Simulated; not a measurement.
## Run report: SmTi3Si2, density-of-states calculation (part 1 of 2)

SmTi3Si2 (6 atoms in the cell), computed with DFT with r2SCAN, PAW plane waves, no spin polarisation.

The structure is a generated one, with these elements put on the sites of a known structure type; it need not be a known phase. It belongs to a series of runs on one base structure; here: another self-consistent electronic state. Figures and captions count atoms from 1; the log counts them from 0 in places.

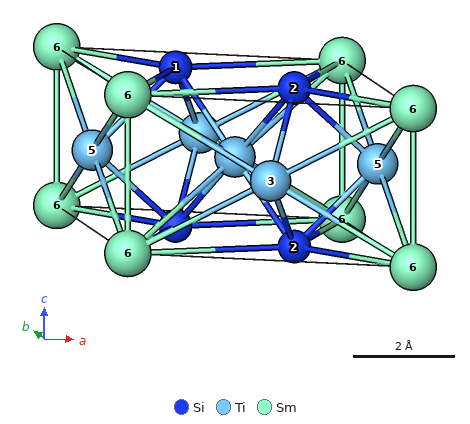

Fig. 1: The input geometry (ball-and-stick view of the cell of the calculation, seen slightly off an axis; atoms are numbered from 1 in the order of the input).

Input:
```yaml
crystal:
  lattice:
    - [5.93764111, 0.0, 0.0]
    - [-2.96882006, 5.14215182, 0.0]
    - [0.0, 0.0, 3.21443501]
  atoms:
    - { symbol: Si, position: [0.3333, 0.6667, 0.0] }
    - { symbol: Si, position: [0.6666, 0.3333, 0.0] }
    - { symbol: Ti, position: [0.5, 0.0, 0.5] }
    - { symbol: Ti, position: [0.5, 0.5, 0.5] }
    - { symbol: Ti, position: [0.0, 0.5, 0.5] }
    - { symbol: Sm, position: [0.0, 0.0, 0.0] }
  symmetry: { detect: false, time_reversal: true }
kpoints:
  mp_grid: { grid: [5, 5, 7], shift: [0, 0, 0] }
magnetization:
  spin_polarized: false
scf:
  occupations: { method: fermi_dirac }
  lower_state_search: "off"
  max_iter: 200
hamiltonian:
  pseudopotentials: { kind: paw }
  xc: r2scan
basis:
  ecutwfc: 500
  fft_grid_basis: typed
output:
  forces: true
  stress: true
  eigenvalues: true
  bader: true
  populations: true
  elf: true
  write_potential: true
  volumetric_format: npy
  dos:
    e_range: [-12, 8]
    de: 0.05
    projected: { site_lists: { Si: [Si], Sm: [Sm], Ti: [Ti] } }
  write_density: true
checkpoint:
  read: saved_state
```

Command:
```bash
dft run input.yaml --threads 1 --pin off --max-ram 2560MiB --backend cpu --events-out ev --progress --plain --runs-dir out
```

What the program printed:
```
Sm: projections on atomic orbitals take those of the free atom [Kr 4d10] 4f6 5s2 5p6 5d0 6s2, of charge +0.00 (hamiltonian.pseudopotentials.projection_atoms); the dataset's partial waves leave at most 1.0e-3 of an orbital's norm unspanned inside its sphere
band count auto-derived: 38, from the close of a first SCF at 36 (N_el = 60.0; filled up to band 30; 36 by the electrons, moments and atoms)
Engine: dft, x86_64-unknown-linux-gnu
Pseudopotentials: kind: paw
Pseudopotential: Si, paw, valence charge 4, recommended cutoff 500 eV (meta_gga), Si.paw
Pseudopotential: Ti, paw, valence charge 12, recommended cutoff 500 eV (meta_gga), Ti.paw
Pseudopotential: Sm, paw, valence charge 16, recommended cutoff 500 eV (meta_gga), Sm.paw
Functional definition: r2SCAN
  parameter k0 = 0.174
  parameter k1 = 0.065
  parameter a1 = 4.9479
  exchange = r2scan_x(k0 = k0, k1 = k1, a1 = a1)
  correlation = r2scan_c
Crystal: 6 atoms, lattice volume = 98.144 Å³
Basis set: ecut = 500 eV, 2483 PW (Γ), exchange–correlation on 180×180×96 points (64 copies of the dense FFT grid, shifted against one another)
Bands: 36, of which v1, the nominal top of the filled ones, is band 30 counted from 1 (29 counted from 0)
Symmetry: 1 space group operations
k-points: 88 of 175 (time reversal used)
Non-local potential: Si, projectors of the file, l = 0: 2, l = 1: 2, l = 2: 2
Non-local potential: Ti, projectors of the file, l = 0: 3, l = 1: 2, l = 2: 3, l = 3: 1
Non-local potential: Sm, projectors of the file, l = 0: 3, l = 1: 2, l = 2: 2, l = 3: 3
PAW form: soft (Blöchl's): semilocal exchange-correlation on the pseudo side does not see the compensation charge
PAW frozen core: Si, regenerated for the run's functional (the file was generated under x = pbe(κ = 0.804, μ = 0.2195149727645171), c = pbe(β = 0.06672455060314922))
PAW frozen core: Ti, regenerated for the run's functional (the file was generated under x = pbe(κ = 0.804, μ = 0.2195149727645171), c = pbe(β = 0.06672455060314922))
PAW frozen core: Sm, regenerated for the run's functional (the file was generated under x = pbe(κ = 0.804, μ = 0.2195149727645171), c = pbe(β = 0.06672455060314922))
PAW one-centre angular grid: Si, 302 points (default); XC on 160 Gauss nodes
PAW one-centre angular grid: Ti, 590 points (default); XC on 160 Gauss nodes
PAW one-centre angular grid: Sm, 2702 points (default); XC on 160 Gauss nodes
Initial density: read from a saved state, or passed on in memory by an earlier SCF of this step, an earlier step, the calling program or the single point that the run made first
Initial wavefunctions: pseudopotential atomic-orbital guess
Functional: x = r2scan, c = r2scan; τ floored in thin density (d = 2e-4 eV/Å³)
iter 1 solved again at ethr=4.31e-5 eV; its pass at ethr=3.10e-3 eV (dr2=2.59e-2 eV) is discarded
SCF iter   1: F=-17044.932403 eV  HF=-17044.611151 eV  |F-HF|=3.21e-1  |Δ(HF+E_count)|=         —  Δρ=1.34e-2  dr2=1.94e-2  dr2_τ=1.87e-2  ethr=4.31e-5  ⟨swp⟩=1.9  Hψ=18084  notcnv=0
preconditioner: auto → Kerker (q_TF=auto, 2.513 Å⁻¹)  [metal: Δε(μ)=0.008 eV  Ē_g=6.505 eV  σ=0.100 eV  W_gap=0.02  n_scr=32 (ndim 8)  ℏωp=21.9 eV  f_vac=0.000  D(μ)=8.34/eV (n_scr^D=100)]
SCF iter   2: F=-17044.945966 eV  HF=-17044.881612 eV  |F-HF|=6.44e-2  |Δ(HF+E_count)|=   2.70e-1  Δρ=7.44e-3  dr2=9.86e-3  dr2_τ=7.57e-3  ethr=3.23e-5  ⟨swp⟩=2.0  Hψ=6424  notcnv=0
SCF iter   3: F=-17044.336459 eV  HF=-17044.959147 eV  |F-HF|=6.23e-1  |Δ(HF+E_count)|=   7.75e-2  Δρ=2.22e-2  dr2=5.94e-1  dr2_τ=2.89e-3  ethr=1.64e-5  ⟨swp⟩=3.1  Hψ=6728  notcnv=0  recentre
SCF iter   4: F=-17044.952656 eV  HF=-17044.947319 eV  |F-HF|=5.34e-3  |Δ(HF+E_count)|=   1.18e-2  Δρ=2.91e-3  dr2=3.10e-3  dr2_τ=1.05e-3  ethr=1.64e-5  ⟨swp⟩=2.8  Hψ=6459  notcnv=0
SCF iter   5: F=-17044.955232 eV  HF=-17044.955490 eV  |F-HF|=2.57e-4  |Δ(HF+E_count)|=   8.17e-3  Δρ=5.24e-4  dr2=4.52e-4  dr2_τ=2.56e-5  ethr=5.17e-6  ⟨swp⟩=2.0  Hψ=6466  notcnv=0
SCF iter   6: F=-17044.955548 eV  HF=-17044.955611 eV  |F-HF|=6.27e-5  |Δ(HF+E_count)|=   1.22e-4  Δρ=3.84e-4  dr2=1.43e-4  dr2_τ=2.55e-6  ethr=7.53e-7  ⟨swp⟩=1.1  Hψ=3530  notcnv=0
SCF iter   7: F=-17044.955570 eV  HF=-17044.955639 eV  |F-HF|=6.89e-5  |Δ(HF+E_count)|=   2.78e-5  Δρ=2.22e-4  dr2=7.46e-5  dr2_τ=4.25e-7  ethr=2.39e-7  ⟨swp⟩=2.2  Hψ=4505  notcnv=0
SCF iter   8: F=-17044.955515 eV  HF=-17044.955642 eV  |F-HF|=1.27e-4  |Δ(HF+E_count)|=   3.21e-6  Δρ=3.07e-4  dr2=1.24e-4  dr2_τ=2.41e-7  ethr=1.24e-7  ⟨swp⟩=1.5  Hψ=3213  notcnv=0
SCF iter   9: F=-17044.955636 eV  HF=-17044.955645 eV  |F-HF|=8.49e-6  |Δ(HF+E_count)|=   2.77e-6  Δρ=9.50e-5  dr2=9.71e-6  dr2_τ=4.92e-8  ethr=1.24e-7  ⟨swp⟩=2.0  Hψ=3413  notcnv=0
SCF iter  10: F=-17044.955326 eV  HF=-17044.955664 eV  |F-HF|=3.38e-4  |Δ(HF+E_count)|=   1.89e-5  Δρ=5.12e-4  dr2=3.24e-4  dr2_τ=9.31e-7  ethr=1.62e-8  ⟨swp⟩=2.0  Hψ=5734  notcnv=0  recentre
SCF iter  11: F=-17044.955649 eV  HF=-17044.955657 eV  |F-HF|=8.06e-6  |Δ(HF+E_count)|=   6.64e-6  Δρ=8.29e-5  dr2=9.79e-6  dr2_τ=4.29e-7  ethr=1.62e-8  ⟨swp⟩=2.0  Hψ=4469  notcnv=0
SCF iter  12: F=-17044.955649 eV  HF=-17044.955662 eV  |F-HF|=1.25e-5  |Δ(HF+E_count)|=   4.40e-6  Δρ=1.07e-4  dr2=1.39e-5  dr2_τ=4.68e-8  ethr=1.62e-8  ⟨swp⟩=2.0  Hψ=4013  notcnv=0
SCF iter  13: F=-17044.955665 eV  HF=-17044.955668 eV  |F-HF|=2.75e-6  |Δ(HF+E_count)|=   6.15e-6  Δρ=5.76e-5  dr2=4.26e-6  dr2_τ=2.20e-8  ethr=1.62e-8  ⟨swp⟩=2.0  Hψ=3753  notcnv=0
SCF iter  14: F=-17044.955682 eV  HF=-17044.955683 eV  |F-HF|=4.54e-7  |Δ(HF+E_count)|=   1.53e-5  Δρ=5.57e-5  dr2=2.86e-6  dr2_τ=1.50e-7  ethr=7.10e-9  ⟨swp⟩=2.2  Hψ=5845  notcnv=0
SCF iter  15: F=-17044.955705 eV  HF=-17044.955702 eV  |F-HF|=2.39e-6  |Δ(HF+E_count)|=   1.94e-5  Δρ=4.82e-5  dr2=4.81e-7  dr2_τ=2.17e-7  ethr=4.76e-9  ⟨swp⟩=3.0  Hψ=6159  notcnv=0
SCF iter  16: F=-17044.955703 eV  HF=-17044.955706 eV  |F-HF|=2.39e-6  |Δ(HF+E_count)|=   3.53e-6  Δρ=5.71e-5  dr2=3.26e-6  dr2_τ=2.67e-8  ethr=8.02e-10  ⟨swp⟩=2.0  Hψ=5821  notcnv=0  recentre
SCF iter  17: F=-17044.955681 eV  HF=-17044.955712 eV  |F-HF|=3.08e-5  |Δ(HF+E_count)|=   6.29e-6  Δρ=1.65e-4  dr2=3.03e-5  dr2_τ=1.60e-7  ethr=8.02e-10  ⟨swp⟩=3.0  Hψ=6144  notcnv=0
SCF iter  18: F=-17044.955631 eV  HF=-17044.955718 eV  |F-HF|=8.68e-5  |Δ(HF+E_count)|=   5.63e-6  Δρ=2.53e-4  dr2=8.32e-5  dr2_τ=7.96e-7  ethr=8.02e-10  ⟨swp⟩=3.0  Hψ=6585  notcnv=0  recentre
SCF iter  19: F=-17044.955710 eV  HF=-17044.955717 eV  |F-HF|=6.44e-6  |Δ(HF+E_count)|=   8.52e-7  Δρ=7.41e-5  dr2=6.46e-6  dr2_τ=3.88e-8  ethr=8.02e-10  ⟨swp⟩=2.7  Hψ=6249  notcnv=0
SCF iter  20: F=-17044.955721 eV  HF=-17044.955722 eV  |F-HF|=7.69e-7  |Δ(HF+E_count)|=   4.75e-6  Δρ=3.40e-5  dr2=1.19e-6  dr2_τ=2.40e-8  ethr=8.02e-10  ⟨swp⟩=3.7  Hψ=6381  notcnv=0
SCF iter  21: F=-17044.955720 eV  HF=-17044.955722 eV  |F-HF|=2.36e-6  |Δ(HF+E_count)|=   4.29e-7  Δρ=4.69e-5  dr2=2.50e-6  dr2_τ=1.32e-8  ethr=8.02e-10  ⟨swp⟩=2.0  Hψ=5437  notcnv=0
SCF iter  22: F=-17044.955713 eV  HF=-17044.955722 eV  |F-HF|=9.07e-6  |Δ(HF+E_count)|=   3.53e-7  Δρ=8.44e-5  dr2=8.77e-6  dr2_τ=1.95e-8  ethr=8.02e-10  ⟨swp⟩=2.0  Hψ=3885  notcnv=0  recentre
SCF iter  23: F=-17044.955722 eV  HF=-17044.955722 eV  |F-HF|=7.87e-8  |Δ(HF+E_count)|=   9.72e-8  Δρ=9.87e-6  dr2=1.04e-7  dr2_τ=7.85e-10  ethr=8.02e-10  ⟨swp⟩=2.0  Hψ=4896  notcnv=0
SCF iter  24: F=-17044.955722 eV  HF=-17044.955722 eV  |F-HF|=5.25e-7  |Δ(HF+E_count)|=   6.04e-8  Δρ=2.10e-5  dr2=5.18e-7  dr2_τ=1.28e-9  ethr=1.67e-10  ⟨swp⟩=5.3  Hψ=10799  notcnv=0  recentre
SCF iter  25: F=-17044.955722 eV  HF=-17044.955722 eV  |F-HF|=9.55e-8  |Δ(HF+E_count)|=   2.96e-8  Δρ=1.00e-5  dr2=8.73e-8  dr2_τ=2.68e-9  ethr=1.67e-10  ⟨swp⟩=2.9  Hψ=12349  notcnv=0
SCF 1, on 36 bands, converged in 25 iterations: F = -17044.955722 eV; the run's SCF on all bands comes behind
  greatest PAW one-centre occupation: 1.002 electrons in one spin orbital (limit 2), on the Ti atom at site 3 (counted from 0), in its partial waves of l = 1
The result of the SCF on 36 bands, without a stress, told ahead of the SCF on all bands, whose result is the run's:
SCF converged after 25 iterations
Free energy (F): -17044.955722 eV
Harris-Foulkes:  -17044.955722 eV  (|F-HF|=9.55e-8)
Internal energy: -17044.670288 eV  (E = F + TS)
E sigma→0 (E₀):  -17044.813005 eV
Entropy (-TS):   -0.285434 eV (-47.572 meV/atom)
Fermi energy:    14.164955 eV
--- Per-component energies (eV) ---
  E_band       = -387.069916
  E_kinetic    = 1272.793917
  E_local      = -3944.685820  (includes V_loc(G=0)·N_el)
  E_nonlocal   = 459.855306
  E_hartree    = 1630.537125
  E_xc         = -565.590429
  E_vxc        = -732.779690  (∫ρ·V_xc dr)
  E_paw        = -10447.387691  (= ΣΔE_a)
  E_vpaw       = -748.032053  (= ΣTr[D̂ρ^β])
  E_aug_tail   = 0.000318  (compensation charges beyond the density's cutoff)
  E_vtau       = 44.704008  (kinetic-family band-sum trace: ∫τ·v_τ [+ j·A + Jᵃ·Aᵃ] dr)
  E_ewald      = -5449.499955
  E_core_change = -0.693059  (= ΣΔE_core)
  E_smearing   = -0.285434  (= −TS)
  E_closure    = -0.000000  (closes the sum)
  Σ components = -17044.955722   (vs F -17044.955722, Δ=0.00e0)
--- Forces (eV/Å), atoms counted from 1 ---
  atom   1  Si     0.00379630    -0.01489983     0.00002667
  atom   2  Si     0.00384640     0.01489985     0.00001034
  atom   3  Ti     0.00056509    -0.00000003    -0.00005819
  atom   4  Ti    -0.00420606     0.00275153     0.00000928
  atom   5  Ti    -0.00420608    -0.00275149     0.00000930
  atom   6  Sm     0.00020440    -0.00000005     0.00000259
  max |Σ_I F_I| component: 4.79e-8 eV/Å
--- Band table (eV; the first three rows and the last of 88) ---
  k-point 0: bands = ["-44.4652", "-44.4100", "-44.3967", "-26.3029", "-20.0450", "-19.8373", "-19.8194", "-19.7092", "-19.6512", "-19.6409", "-19.6035", "-19.5317", "-19.5218", "-5.5590", "-5.5554", "-4.8452", "3.4719", "7.0195", "9.1006", "9.1010", "11.3870", "11.8953", "12.0504", "12.9879", "12.9953", "13.2880", "13.2913", "13.8676", "13.8922", "13.9522", "14.8900", "14.8945", "15.2722", "15.3295", "15.3959", "15.5439"]
  k-point 1: bands = ["-44.4620", "-44.4072", "-44.3939", "-26.2763", "-20.0364", "-19.8330", "-19.8151", "-19.7495", "-19.6856", "-19.6753", "-19.6010", "-19.5286", "-19.5187", "-5.5249", "-5.5208", "-5.1406", "3.8235", "6.8749", "9.4722", "9.4724", "11.3644", "11.9222", "12.1866", "12.5041", "12.5111", "13.4234", "13.4500", "13.8346", "13.9070", "13.9182", "14.8434", "14.8807", "15.3475", "15.4670", "15.4675", "15.5596"]
  k-point 2: bands = ["-44.4548", "-44.4010", "-44.3877", "-26.2160", "-20.0170", "-19.8395", "-19.8229", "-19.8054", "-19.7622", "-19.7519", "-19.5954", "-19.5217", "-19.5117", "-5.7574", "-5.4431", "-5.4418", "4.8094", "6.5610", "10.2931", "10.4874", "10.4893", "11.7740", "11.7810", "11.9964", "12.9343", "13.5477", "13.6522", "13.7896", "13.9588", "14.0657", "14.4095", "14.4421", "15.2858", "15.3785", "15.3787", "15.5185"]
```

Cost: the run behind this (6 atoms in its input) took 5.2 min of wall time on one thread (processor not recorded). The program was a development build.
